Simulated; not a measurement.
**Geometry relaxation, with input and output: Ta**

Ta (1 atom in the cell), computed with DFT, PBEsol, PAW with the program's default frozen-core files, scalar-relativistic, no spin polarisation.

The structure was built on a prototype by a generator; it need not be a known phase. It belongs to a series of runs on one base structure; here: bulk cell relaxed. Figures and captions count atoms from 1; the log counts them from 0 in places.

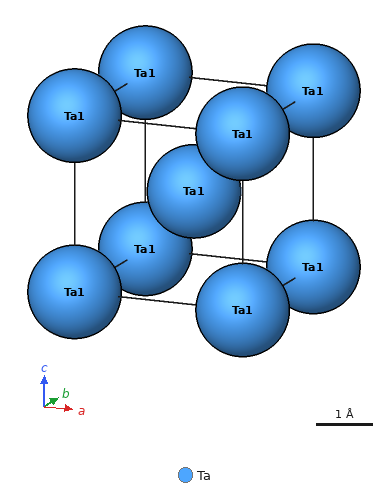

Figure 1. The structure as given in the input (spheres-only view of the cell 2 times as large as that of the calculation, set on its symmetry axes, seen slightly off an axis; atoms are numbered from 1 in the order of the input).

## Key numbers

| quantity | value |
| --- | --- |
| outcome | converged |
| space group (tolerance 0.01 Å) | Im-3m (229) |
| electrons treated | 13 |
| free energy | −9806.5133 eV |
| Fermi energy | 18.893 eV |
| pressure | −0.01 GPa |
| final volume | 17.66 Å³ |
| largest force (length of the vector) at the end | under 0.001 eV/Å |
| final cell | a = 2.842 Å, b = 2.842 Å, c = 2.842 Å, α = 109.47°, β = 109.47°, γ = 109.47° |
| hardware | 2 threads of AMD EPYC (Zen 5), 32 GiB of memory available, shared host |
| wall time | 2 s (CPU time 3.6 s) |
| peak memory | 0.41 GiB |

## Remarks

Spin–orbit coupling is left out, which matters for Ta.

## Input file
```yaml
crystal:
  lattice:
    - [-1.6515748661, 1.6515748661, 1.6515748661]
    - [1.6515748661, -1.6515748661, 1.6515748661]
    - [1.6515748661, 1.6515748661, -1.6515748661]
  atoms:
    - { symbol: Ta, position: [0.0, 0.0, 0.0] }
kpoints:
  mp_grid: { grid: [18, 18, 18] }
scf:
  occupations: { method: fermi_dirac, width: 0.08 }
hamiltonian:
  xc: pbesol
  pseudopotentials: { kind: paw }
output:
  forces: true
  stress: true
  write_density: true
  write_potential: true
  elf: true
  volumetric_format: npy
relax:
  f_tol: 0.005
  max_steps: 40
  cell: {}
```

Launched with:
```bash
dft run input.yaml --threads 2 --pin off --max-ram 4096MiB --backend cpu --events-out ev --progress --plain --runs-dir out
```

## Log
```
Engine: dft, x86_64-unknown-linux-gnu
Pseudopotentials: kind: paw
Pseudopotential: Ta, paw, valence charge 13, recommended cutoff 420 eV (normal), Ta.paw
Functional definition: PBEsol
  exchange = pbesol_x
  correlation = pbesol_c
Crystal: 1 atoms, lattice volume = 18.020 Å³
Basis set: ecut = 420 eV, 369 PW (Γ), exchange–correlation on 40×40×40 points (8 copies of the dense FFT grid, shifted against one another)
Bands: 11, of which v1, the nominal top of the filled ones, is band 7 counted from 1 (6 counted from 0)
Symmetry: 48 space group operations
Space group: Im-3m (ITA 229), of the structure as read, at distance tolerance 2.6e-5 Å
k-points: 195 of 5832
Non-local potential: Ta, projectors of the file, l = 0: 3, l = 1: 2, l = 2: 2, l = 3: 1
PAW form: soft (Blöchl's): semilocal exchange-correlation on the pseudo side does not see the compensation charge
PAW frozen core: Ta, regenerated for the run's functional, and the local potential with it (the file was generated under x = pbe(κ = 0.804, μ = 0.2195149727645171), c = pbe(β = 0.06672455060314922))
PAW one-centre angular grid: Ta, 590 points (default); XC on 64 Gauss nodes
Initial density: superposition of atomic densities (neutral atoms: chi_scale 0, normalization atom), corrected by the library's trained network
Initial wavefunctions: pseudopotential atomic-orbital guess
Functional: x = pbesol(κ = 0.804, μ = 0.12345679012345678), c = pbesol(β = 0.046)
SCF iter   1: F=—  HF=-9806.508974 eV  |F-HF|=—  |Δ(HF+E_count)|=         —  Δρ=2.18e-3  dr2=2.27e-4  ethr=1.77e-3  ⟨swp⟩=5.3  Hψ=12149  notcnv=0
preconditioner: auto → none  [metal: Δε(μ)=0.009 eV  Ē_g=8.304 eV  σ=0.080 eV  W_gap=0.03  n_scr=0 (ndim 8)  ℏωp=19.6 eV  f_vac=0.000  D(μ)=1.28/eV (n_scr^D=12)]
SCF iter   2: F=—  HF=-9806.508753 eV  |F-HF|=—  |Δ(HF+E_count)|=   2.21e-4  Δρ=1.01e-3  dr2=4.51e-5  ethr=1.75e-6  ⟨swp⟩=2.1  Hψ=4684  notcnv=0
SCF iter   3: F=—  HF=-9806.508793 eV  |F-HF|=—  |Δ(HF+E_count)|=   4.01e-5  Δρ=1.48e-4  dr2=1.17e-6  ethr=3.47e-7  ⟨swp⟩=1.1  Hψ=2170  notcnv=0
iter 4 did not close the SCF: its close was put off for the readings that it lacked (scf_convergence_deferred on its scf_iter line)
SCF iter   4: F=-9806.508793 eV  HF=-9806.508793 eV  |F-HF|=3.12e-8  |Δ(HF+E_count)|=   1.65e-7  Δρ=3.36e-5  dr2=6.54e-8  ethr=8.97e-9  ⟨swp⟩=2.8  Hψ=3443  notcnv=0
iter 5 did not close the SCF: its close was put off for the readings that it lacked (scf_convergence_deferred on its scf_iter line)
SCF iter   5: F=-9806.508793 eV  HF=-9806.508793 eV  |F-HF|=6.34e-9  |Δ(HF+E_count)|=   2.03e-8  Δρ=1.68e-5  dr2=1.34e-8  ethr=5.03e-10  ⟨swp⟩=1.1  Hψ=2171  notcnv=0
SCF iter   6: F=-9806.508793 eV  HF=-9806.508793 eV  |F-HF|=2.15e-10  |Δ(HF+E_count)|=   5.33e-9  Δρ=2.93e-6  dr2=4.92e-10  ethr=1.03e-10  ⟨swp⟩=5.5  Hψ=10350  notcnv=0
SCF 1 converged in 6 iterations: F = -9806.508793 eV  dr2 = 4.92e-10
  greatest PAW one-centre occupation: 1.000 electrons in one spin orbital (limit 2), on the Ta atom at site 0 (counted from 0), in its partial waves of l = 0
relax step   1: F+E_penalty+E_count = -9806.50879314 eV  Δ(F+E_penalty+E_count) = +0.000e0 eV  max|allowed force component| = 0.000e0 eV/Å  Δτ_max = 0.0000 Å  P = -3.970 GPa  Ω = 18.020 Å³  (6 SCF iters, dr2 threshold 1.00e-7 eV, accepted)
Crystal: 1 atoms, lattice volume = 16.644 Å³
Basis set: ecut = 420 eV, 321 PW (Γ), exchange–correlation on 40×40×40 points (8 copies of the dense FFT grid, shifted against one another)
Initial density: handed on by an earlier stage of this run
Initial wavefunctions: those handed on with the density
iter 1 solved again at ethr=4.16e-6 eV; its pass at ethr=3.10e-3 eV (dr2=5.41e-4 eV) is discarded
SCF iter   1: F=—  HF=-9806.471321 eV  |F-HF|=—  |Δ(HF+E_count)|=         —  Δρ=2.20e-3  dr2=5.34e-4  ethr=4.16e-6  ⟨swp⟩=1.7  Hψ=16645  notcnv=0
preconditioner: auto → none  [metal: Δε(μ)=0.017 eV  Ē_g=8.992 eV  σ=0.080 eV  W_gap=0.05  n_scr=0 (ndim 8)  ℏωp=20.4 eV  f_vac=0.000  D(μ)=1.14/eV (n_scr^D=12)]
SCF iter   2: F=—  HF=-9806.471619 eV  |F-HF|=—  |Δ(HF+E_count)|=   2.98e-4  Δρ=8.21e-4  dr2=3.75e-5  ethr=4.11e-6  ⟨swp⟩=2.4  Hψ=2956  notcnv=0
SCF iter   3: F=—  HF=-9806.471775 eV  |F-HF|=—  |Δ(HF+E_count)|=   1.56e-4  Δρ=1.61e-4  dr2=1.00e-6  ethr=2.88e-7  ⟨swp⟩=2.0  Hψ=2614  notcnv=0
SCF iter   4: F=-9806.471783 eV  HF=-9806.471783 eV  |F-HF|=1.43e-9  |Δ(HF+E_count)|=   8.08e-6  Δρ=5.79e-6  dr2=3.35e-9  ethr=7.69e-10  ⟨swp⟩=8.4  Hψ=11423  notcnv=0
SCF 2 converged in 4 iterations: F = -9806.471783 eV  dr2 = 3.35e-9
relax step   2: F+E_penalty+E_count = -9806.47178305 eV  Δ(F+E_penalty+E_count) = +3.701e-2 eV  max|allowed force component| = 0.000e0 eV/Å  Δτ_max = 0.0000 Å  P = +13.837 GPa  Ω = 16.644 Å³  energy of the carried Pulay correction = +4.606e-4 eV  (4 SCF iters, dr2 threshold 1.00e-7 eV, rejected (line search))
Crystal: 1 atoms, lattice volume = 17.694 Å³
iter 1 solved again at ethr=3.36e-6 eV; its pass at ethr=3.10e-3 eV (dr2=4.37e-4 eV) is discarded
SCF iter   1: F=—  HF=-9806.513073 eV  |F-HF|=—  |Δ(HF+E_count)|=         —  Δρ=1.70e-3  dr2=3.62e-4  ethr=3.36e-6  ⟨swp⟩=2.5  Hψ=16490  notcnv=0
preconditioner: auto → none  [metal: Δε(μ)=0.004 eV  Ē_g=8.466 eV  σ=0.080 eV  W_gap=0.01  n_scr=0 (ndim 8)  ℏωp=19.7 eV  f_vac=0.000  D(μ)=1.24/eV (n_scr^D=12)]
SCF iter   2: F=—  HF=-9806.513245 eV  |F-HF|=—  |Δ(HF+E_count)|=   1.72e-4  Δρ=6.30e-4  dr2=2.35e-5  ethr=2.79e-6  ⟨swp⟩=2.6  Hψ=3020  notcnv=0
SCF iter   3: F=—  HF=-9806.513339 eV  |F-HF|=—  |Δ(HF+E_count)|=   9.43e-5  Δρ=1.35e-4  dr2=7.95e-7  ethr=1.81e-7  ⟨swp⟩=2.0  Hψ=2596  notcnv=0
SCF iter   4: F=—  HF=-9806.513346 eV  |F-HF|=—  |Δ(HF+E_count)|=   6.60e-6  Δρ=5.14e-6  dr2=2.99e-9  ethr=6.12e-9  ⟨swp⟩=2.1  Hψ=2981  notcnv=0
SCF iter   5: F=—  HF=-9806.513346 eV  |F-HF|=—  |Δ(HF+E_count)|=   1.06e-9  Δρ=4.48e-7  dr2=1.95e-11  ethr=2.30e-11  ⟨swp⟩=2.1  Hψ=3284  notcnv=0
SCF iter   6: F=-9806.513346 eV  HF=-9806.513346 eV  |F-HF|=3.64e-12  |Δ(HF+E_count)|=  1.64e-11  Δρ=3.24e-8  dr2=8.34e-14  ethr=1.00e-12  ⟨swp⟩=5.0  Hψ=7526  notcnv=0
SCF 3 converged in 6 iterations: F = -9806.513346 eV  dr2 = 8.34e-14
relax step   3: F+E_penalty+E_count = -9806.51334578 eV  Δ(F+E_penalty+E_count) = -4.553e-3 eV  max|allowed force component| = 0.000e0 eV/Å  Δτ_max = 0.0000 Å  P = -0.345 GPa  Ω = 17.694 Å³  energy of the carried Pulay correction = +1.059e-4 eV  (6 SCF iters, accepted)
Crystal: 1 atoms, lattice volume = 17.665 Å³
iter 1 solved again at ethr=4.99e-9 eV; its pass at ethr=3.10e-3 eV (dr2=6.49e-7 eV) is discarded
SCF iter   1: F=—  HF=-9806.513386 eV  |F-HF|=—  |Δ(HF+E_count)|=         —  Δρ=4.60e-5  dr2=2.58e-7  ethr=4.99e-9  ⟨swp⟩=2.7  Hψ=14895  notcnv=0
preconditioner: auto → none  [metal: Δε(μ)=0.016 eV  Ē_g=8.469 eV  σ=0.080 eV  W_gap=0.05  n_scr=0 (ndim 8)  ℏωp=19.8 eV  f_vac=0.000  D(μ)=1.24/eV (n_scr^D=12)]
SCF iter   2: F=-9806.513387 eV  HF=-9806.513387 eV  |F-HF|=6.19e-8  |Δ(HF+E_count)|=   1.52e-6  Δρ=1.73e-5  dr2=1.83e-8  ethr=7.69e-10  ⟨swp⟩=5.9  Hψ=11464  notcnv=0
SCF 4 converged in 2 iterations: F = -9806.513387 eV  dr2 = 1.83e-8
relax step   4: F+E_penalty+E_count = -9806.51338712 eV  Δ(F+E_penalty+E_count) = -4.135e-5 eV  max|allowed force component| = 0.000e0 eV/Å  Δτ_max = 0.0000 Å  P = -0.005 GPa  Ω = 17.665 Å³  energy of the carried Pulay correction = +1.155e-4 eV  (2 SCF iters, dr2 threshold 1.00e-7 eV, accepted)
Initial wavefunctions: pseudopotential atomic-orbital guess (no wavefunctions were taken with the density)
iter 1 solved again at ethr=4.72e-8 eV; its pass at ethr=3.10e-3 eV (dr2=6.14e-6 eV) is discarded
SCF iter   1: F=—  HF=-9806.513278 eV  |F-HF|=—  |Δ(HF+E_count)|=         —  Δρ=2.46e-5  dr2=2.35e-8  ethr=4.72e-8  ⟨swp⟩=3.1  Hψ=18045  notcnv=0
preconditioner: auto → none  [metal: Δε(μ)=0.016 eV  Ē_g=8.470 eV  σ=0.080 eV  W_gap=0.05  n_scr=0 (ndim 8)  ℏωp=19.8 eV  f_vac=0.000  D(μ)=1.24/eV (n_scr^D=12)]
SCF iter   2: F=—  HF=-9806.513279 eV  |F-HF|=—  |Δ(HF+E_count)|=   1.07e-6  Δρ=1.18e-5  dr2=3.57e-9  ethr=1.81e-10  ⟨swp⟩=2.5  Hψ=3221  notcnv=0
SCF iter   3: F=—  HF=-9806.513279 eV  |F-HF|=—  |Δ(HF+E_count)|=   1.88e-8  Δρ=1.10e-6  dr2=1.01e-10  ethr=2.74e-11  ⟨swp⟩=2.6  Hψ=3515  notcnv=0
SCF iter   4: F=-9806.513279 eV  HF=-9806.513279 eV  |F-HF|=1.82e-12  |Δ(HF+E_count)|=  1.02e-10  Δρ=1.79e-7  dr2=1.44e-12  ethr=1.00e-12  ⟨swp⟩=6.6  Hψ=9899  notcnv=0
SCF 5 converged in 4 iterations: F = -9806.513279 eV  dr2 = 1.44e-12
relax step   5: F+E_penalty+E_count = -9806.51327899 eV  Δ(F+E_penalty+E_count) = +1.081e-4 eV  max|allowed force component| = 0.000e0 eV/Å  Δτ_max = 0.0000 Å  P = -0.013 GPa  Ω = 17.665 Å³  stress off target by 1.33e-2 GPa  SCF on the basis re-selected at this cell (its energy is not comparable with the rows above)  (4 SCF iters)
```

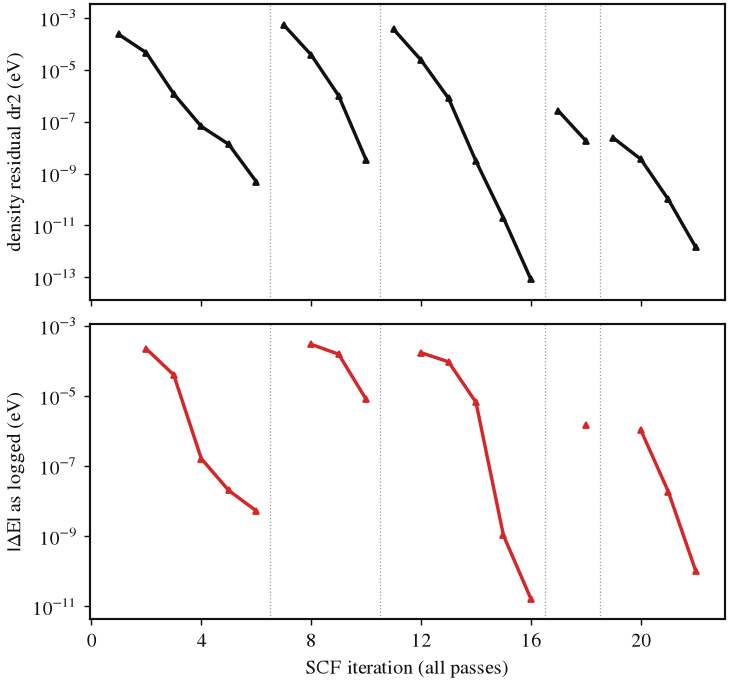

Figure 2. Convergence of the self-consistent field: density residual dr2 and size of the energy change against the SCF iteration. The dotted lines part the SCF passes of the relaxation: geometry steps, rejected trials and re-solves on a re-selected basis. The 5 passes take 2 to 6 iterations each, 22 in all.

```
basis re-selected at this cell: Δ(F+E_penalty+E_count) = +1.081e-4 eV, ΔP = -0.009 GPa vs the last step (what re-selecting the basis moved, of the pressure what is left beyond the Pulay correction that the steps carried, after the strain that the cell walked since its last selection, with what the two solves' SCF thresholds leave and, on support functions, any second-order correction that the steps lacked; it is no measure of the basis error at this ecutwfc). This SCF's stress stands 1.33e-2 GPa from its target on what of the cell is left free (relax.cell.stress_tol is 5.00e-2 GPa) and its largest allowed force component is 0.00e0 eV/Å (relax.f_tol is 5.00e-3 eV/Å): within both
SCF converged after 4 iterations
Free energy (F): -9806.513279 eV
Harris-Foulkes:  -9806.513279 eV  (|F-HF|=1.82e-12)
Internal energy: -9806.486779 eV  (E = F + TS)
E sigma→0 (E₀):  -9806.500029 eV
Entropy (-TS):   -0.026500 eV (-26.500 meV/atom)
Fermi energy:    18.893381 eV
--- Per-component energies (eV) ---
  E_band       = -99.666284
  E_kinetic    = 366.751882
  E_local      = -538.992417  (includes V_loc(G=0)·N_el)
  E_nonlocal   = 17.796067
  E_hartree    = 187.091145
  E_xc         = -217.163703
  E_vxc        = -204.048387  (∫ρ·V_xc dr)
  E_paw        = -8272.684176  (= ΣΔE_a)
  E_vpaw       = -115.355854  (= ΣTr[D̂ρ^β])
  E_aug_tail   = 0.000138  (compensation charges beyond the density's cutoff)
  E_ewald      = -1349.499361
  E_core_change = 0.213646  (= ΣΔE_core)
  E_smearing   = -0.026500  (= −TS)
  E_closure    = 0.000000  (closes the sum)
  Σ components = -9806.513279   (vs F -9806.513279, Δ=0.00e0)
--- Forces (eV/Å), atoms counted from 1 ---
  atom   1  Ta    -0.00000000    -0.00000000     0.00000000
  max |Σ_I F_I| component: 6.78e-32 eV/Å
--- Stress (GPa, compression-positive) ---
       -0.013338       0.000000      -0.000000
        0.000000      -0.013338      -0.000000
       -0.000000       0.000000      -0.013338
  P = ⅓ Tr σ = -0.0133 GPa (-0.133 kbar)
--- Band table (eV; the first three rows and the last of 195) ---
  k-point 0: bands = ["-48.1055", "-14.0212", "-14.0212", "-14.0212", "10.9025", "19.6060", "19.6060", "19.6060", "22.9450", "22.9450", "33.5989"]
  k-point 1: bands = ["-48.1017", "-14.0626", "-14.0339", "-14.0214", "11.0438", "19.5130", "19.5804", "19.7453", "22.7896", "22.9449", "33.7285"]
  k-point 2: bands = ["-48.0908", "-14.1807", "-14.0703", "-14.0221", "11.4529", "19.2570", "19.4712", "20.1588", "22.4663", "22.9524", "34.0590"]
  k-point 194: bands = ["-47.8846", "-14.8970", "-14.8970", "-14.8970", "14.9554", "14.9554", "25.8914", "25.8914", "25.8914", "27.6719", "27.6719"]
--- Relaxed structure (4 steps of the walk, 3 accepted, 1 SCFs on fresh bases) ---
  F+E_penalty+E_count = -9806.51327899 eV   max|allowed force component| = 0.000e0 eV/Å   (the final SCF, on the basis selected at the relaxed cell)
  cell:  # Å, volume = 17.6647 Å³
    - [-1.6406492537752935, 1.6406492537752935, 1.6406492537752935]
    - [1.6406492537752935, -1.6406492537752935, 1.6406492537752935]
    - [1.6406492537752935, 1.6406492537752935, -1.6406492537752935]
  atoms:
    - { symbol: Ta, position: [0.0, 0.0, 0.0] }
```

## File rho_z.tsv
```
# z_ang	rho[e/angstrom^3]
# format = dft-planar-average/11
# lattice	-1.640649254	1.640649254	1.640649254
# lattice	1.640649254	-1.640649254	1.640649254
# lattice	1.640649254	1.640649254	-1.640649254
# sites	1
# site	73	0.000000000	0.000000000	0.000000000
0.000000	1.249384e0
0.142084	1.231840e0
0.284169	1.171372e0
0.426253	1.055700e0
0.568338	8.894950e-1
0.710422	7.013219e-1
0.852506	5.291340e-1
0.994591	4.009949e-1
1.136675	3.247047e-1
1.278760	2.897900e-1
1.420844	2.804982e-1
1.562928	2.897900e-1
1.705013	3.247047e-1
1.847097	4.009949e-1
1.989182	5.291340e-1
2.131266	7.013219e-1
2.273350	8.894950e-1
2.415435	1.055700e0
2.557519	1.171372e0
2.699603	1.231840e0
```

## Trajectory as extended XYZ (Å, eV, eV/Å), 5 frames, from step=1 to step=5
```
1
Lattice="-1.6516 1.6516 1.6516 1.6516 -1.6516 1.6516 1.6516 1.6516 -1.6516" Properties=species:S:1:pos:R:3:forces:R:3 step=1 energy=-9806.50879 pressure_GPa=-3.97
Ta    0.0000    0.0000    0.0000    0.0000   0.0000   0.0000
1
Lattice="-1.6084 1.6084 1.6084 1.6084 -1.6084 1.6084 1.6084 1.6084 -1.6084" Properties=species:S:1:pos:R:3:forces:R:3 step=2 energy=-9806.47178 pressure_GPa=13.84 accepted=F
Ta    0.0000    0.0000    0.0000    0.0000   0.0000   0.0000
1
Lattice="-1.6415 1.6415 1.6415 1.6415 -1.6415 1.6415 1.6415 1.6415 -1.6415" Properties=species:S:1:pos:R:3:forces:R:3 step=3 energy=-9806.51335 pressure_GPa=-0.34
Ta    0.0000    0.0000    0.0000    0.0000   0.0000   0.0000
1
Lattice="-1.6406 1.6406 1.6406 1.6406 -1.6406 1.6406 1.6406 1.6406 -1.6406" Properties=species:S:1:pos:R:3:forces:R:3 step=4 energy=-9806.51339 pressure_GPa=-0.00
Ta    0.0000    0.0000    0.0000    0.0000   0.0000   0.0000
1
Lattice="-1.6406 1.6406 1.6406 1.6406 -1.6406 1.6406 1.6406 1.6406 -1.6406" Properties=species:S:1:pos:R:3:forces:R:3 step=5 energy=-9806.51328 pressure_GPa=-0.01
Ta    0.0000    0.0000    0.0000    0.0000   0.0000   0.0000
```

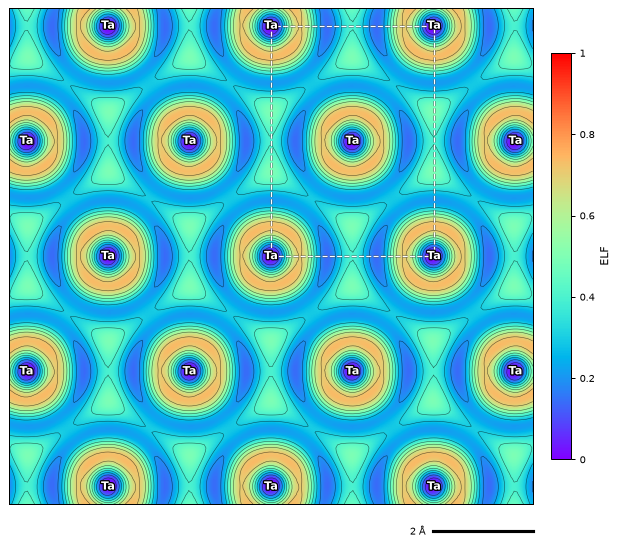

Figure 3. Electron localisation function on the (11̄0) plane of the conventional cell. Ta–Ta (2.84 Å): the ELF is about 0.30 at the midpoint (no shared electron pair). The strong features right at Ta lie inside the PAW spheres (semicore, d or f shells) and say nothing about bonding. In a PAW calculation such maps are meaningful between the atoms, not at the nuclei.

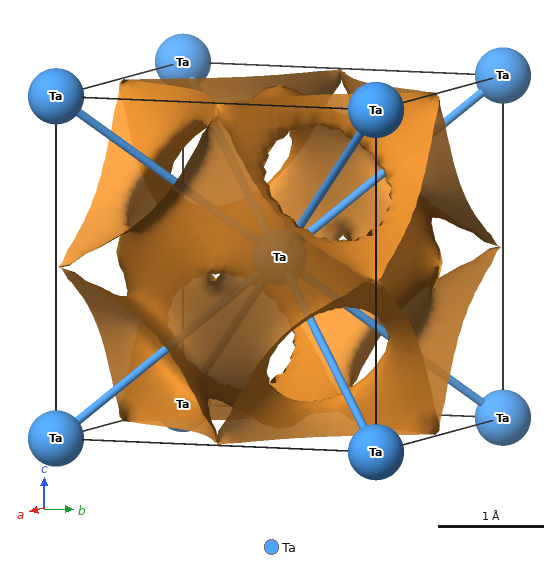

Figure 4. Isosurface of the electron localisation function at 0.4 (orange), seen slightly off an axis. Only the valence region is drawn (cores and ρ < 0.01 e/Å³ removed). Sticks mark near contacts. The outline is the cell set on symmetry axes. Values along the shortest contacts: Ta–Ta (2.84 Å): the ELF is about 0.30 at the midpoint; no shared electron pair.
